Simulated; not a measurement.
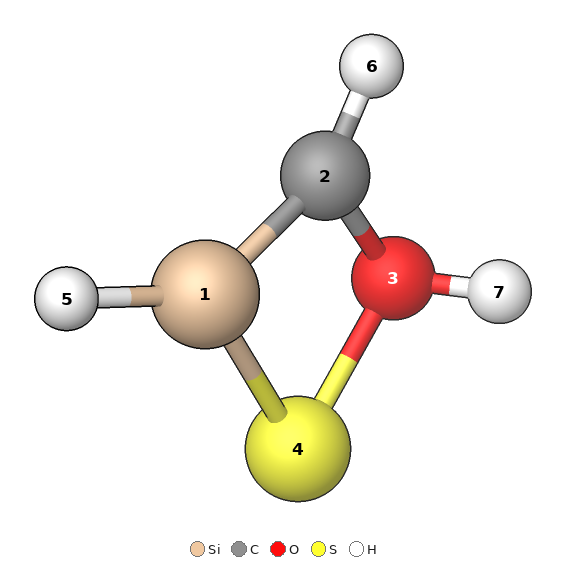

The atoms are numbered. State: charge +1, singlet. The geometry was computed by an optimisation with PBE-D4/def2-SVP. No frequency run is at hand to confirm it as a minimum.

Describe the coordination of atom 3.

Answer. O3 has 3 neighbours (C2 at 1.49, S4 at 1.83, H7 at 1.00 Å); the arrangement is trigonal pyramidal.

How are the neighbours of atom 4 arranged?

Answer. S4 has 2 neighbours (Si1 at 2.20, O3 at 1.83 Å); the arrangement is bent.

How are the neighbours of atom 2 arranged?

Answer. C2 has 3 neighbours (Si1 at 1.74, O3 at 1.49, H6 at 1.10 Å); the arrangement is trigonal planar.

What is the dihedral angle Si1–C2–O3–S4?

Answer. 2° in size, that is syn (eclipsed).

The calculation behind this (7 atoms in its input) took 14 s of wall time on 2 threads of AMD EPYC 7R13. The host was shared with other jobs. The program was a development build.
